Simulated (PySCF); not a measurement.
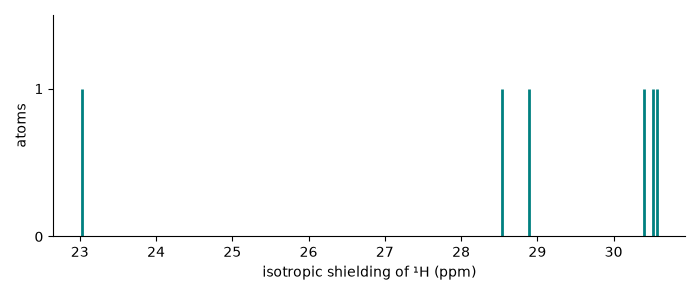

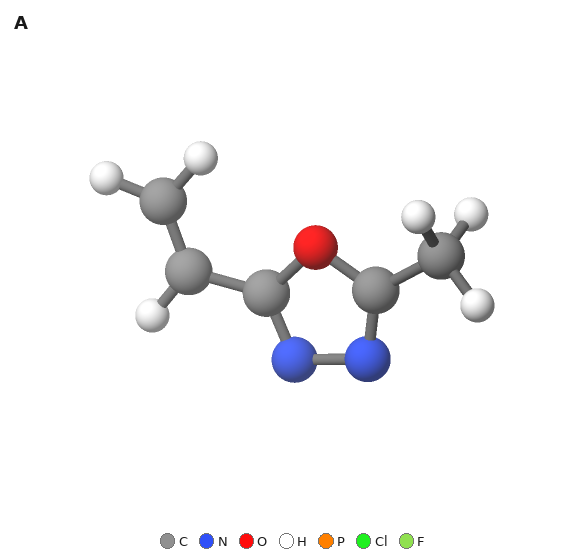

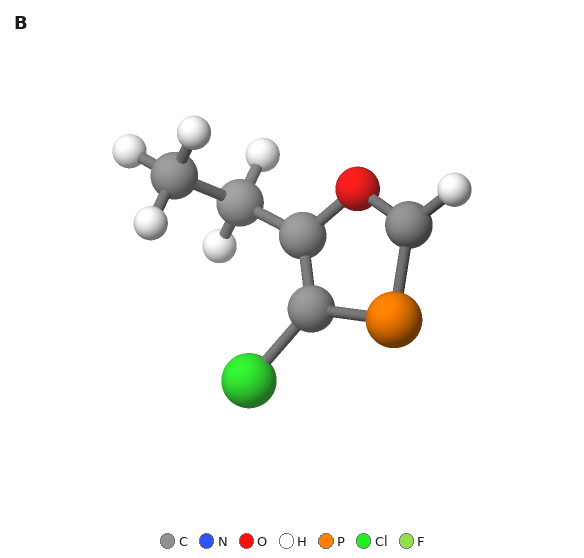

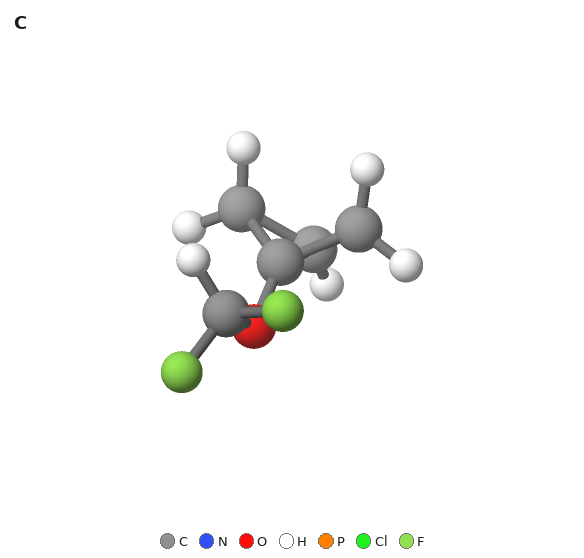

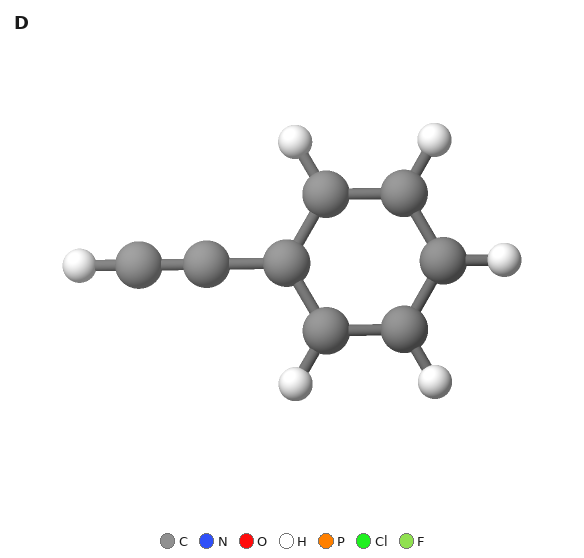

The sticks are computed shieldings of one of the molecules, for one fixed geometry (GFN2-xTB) with near-equal lines merged to their mean. Low shielding means a high chemical shift. Method: GIAO PBE0/pcSseg-1 NMR shielding, non-relativistic, gas phase (PySCF 2.14.0).

**Match the spectrum to a structure.**

B, `CCc1ocpc1Cl`. Its 6 H atoms give lines at 23.03, 28.54, 28.89, 30.39, 30.52, 30.56 ppm.

The geometry is semi-empirical. Around P such bond lengths and angles can be off by a tenth of an ångström or more and by several degrees, and values that hang on the shape move with them.

Cost: 4 timed runs behind this (PBE0/pcSseg-1 NMR shielding; inputs of 14 atoms) took 18 to 24 s of wall time each, on one thread (processor not recorded).
